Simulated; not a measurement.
# What a change does: single-point calculation on CH4F2NSi

System: CH4F2NSi, multiplicity 2, SMILES [CH2][Si](N)(F)F.
Method of run 1: UKS B2PLYP (frozen core)/def2-TZVPP.

The geometry comes from this level: PBE0-D4/def2-TZVP. Text and figures count atoms from 1; the logs count them from 0 in places.

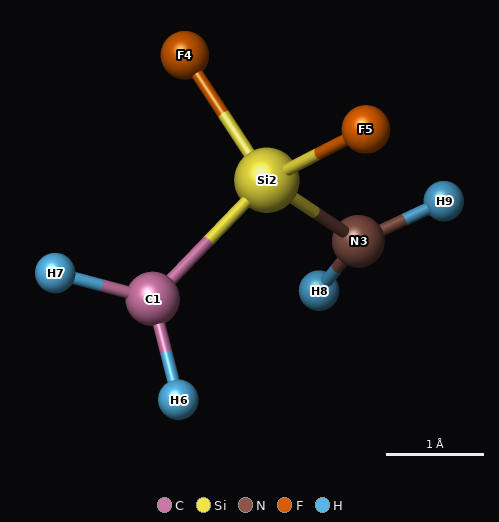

**Figure 1.** The structure (ball-and-stick view, seen at a tilt; atoms are numbered from 1 in the order of the input).

## The input, run 1
```yaml
crystal:
  periodic: [false, false, false]
  atoms:
    - {symbol: C, position_ang: [-0.763112, 1.160871, -0.667349]}
    - {symbol: Si, position_ang: [0.513062, -0.062579, -0.222254]}
    - {symbol: N, position_ang: [0.040851, -1.027126, 1.079743]}
    - {symbol: F, position_ang: [0.867538, -0.865441, -1.552632]}
    - {symbol: F, position_ang: [1.891054, 0.604984, 0.208982]}
    - {symbol: H, position_ang: [-1.341040, 1.694232, 0.079653]}
    - {symbol: H, position_ang: [-0.975638, 1.430065, -1.696422]}
    - {symbol: H, position_ang: [-0.863591, -1.465716, 1.112928]}
    - {symbol: H, position_ang: [0.719475, -1.515688, 1.640250]}
basis:
  gaussian: {orbitals: def2-TZVPP}
magnetization: {spin_polarized: true, initial_magnetization: 1}
hamiltonian: {xc: {name: B2PLYP}}
```

Hardware: 4 CPU threads, shared host.

## Output (run 1)
```
Functional definition: B2PLYP
  parameter a = 0.53
  parameter c = 0.27
  exchange = (1 - a)*b88_x + a*exact_x
  correlation = (1 - c)*lyp_c + c*(mp2_os + mp2_ss)
1344 factors; integrals over basis functions are off by at most 1.1e-3 eV
mean field evaluation 1: about -15887.7160 eV, gradient 4.4e1 eV
mean field evaluation 2: about -15887.8213 eV, gradient 4.4e1 eV
mean field evaluation 4: about -15894.2671 eV, gradient 2.9e0 eV
mean field evaluation 8: about -15894.3198 eV, gradient 1.7e-1 eV
mean field evaluation 16: about -15894.3202 eV, gradient 5.4e-4 eV
mean field -15894.32017430 eV, -584.1054928485 hartree, gradient 1.1e-6 eV, S^2 0.755033; 0 other end points of the search recorded, 0 dependent functions left out
9 core orbitals not correlated: weight in the atoms' cores, before any rotation towards them, 1.000 or more for the frozen orbitals, at most 0.000 for the correlated occupied ones
reference -15894.32032786 eV, -584.1054984915 hartree; 16, 15 occupied and 197, 198 virtual orbitals, 1344 factors
second order -31.24956391 eV of doubles, -0.00000000 eV of singles
Total energy: -15902.75771011 eV, -584.4155665704 hartree
```

For run 2 the input was changed thus:
```diff
-hamiltonian: {xc: {name: B2PLYP}}
+hamiltonian: {xc: {name: PBE-QIDH}}
```

Predict how the results change.

The total energies belong to different methods, so their difference says nothing on which is more stable or more accurate. The functional changes from B2PLYP to PBE-QIDH.

## Output (run 2)
```
Functional definition: PBE-QIDH
  parameter a = 3^(-1/3)
  parameter c = 1/3
  exchange = (1 - a)*pbe_x + a*exact_x
  correlation = (1 - c)*pbe_c + c*(mp2_os + mp2_ss)
1344 factors; integrals over basis functions are off by at most 1.1e-3 eV
mean field evaluation 1: about -15881.7557 eV, gradient 3.8e1 eV
mean field evaluation 2: about -15881.7580 eV, gradient 3.8e1 eV
mean field evaluation 4: about -15886.4401 eV, gradient 2.2e0 eV
mean field evaluation 8: about -15886.4667 eV, gradient 1.4e-1 eV
mean field evaluation 16: about -15886.4669 eV, gradient 2.8e-4 eV
mean field -15886.46694159 eV, -583.8168918695 hartree, gradient 6.0e-6 eV, S^2 0.756517; 0 other end points of the search recorded, 0 dependent functions left out
9 core orbitals not correlated: weight in the atoms' cores, before any rotation towards them, 1.000 or more for the frozen orbitals, at most 0.000 for the correlated occupied ones
reference -15886.46695250 eV, -583.8168922702 hartree; 16, 15 occupied and 197, 198 virtual orbitals, 1344 factors
second order -29.17677708 eV of doubles, -0.00000000 eV of singles
Total energy: -15896.19254486 eV, -584.1743011972 hartree
```

## The two runs side by side

| quantity | run 1 | run 2 |
| --- | --- | --- |
| outcome | converged | converged |
| total energy (hartree) | −584.415567 | −584.174301 |
| ⟨S²⟩ | 0.755 | 0.757 |
| basis functions | 222 | 222 |
| wall time (shared host) | 3.9 s | 3.3 s |
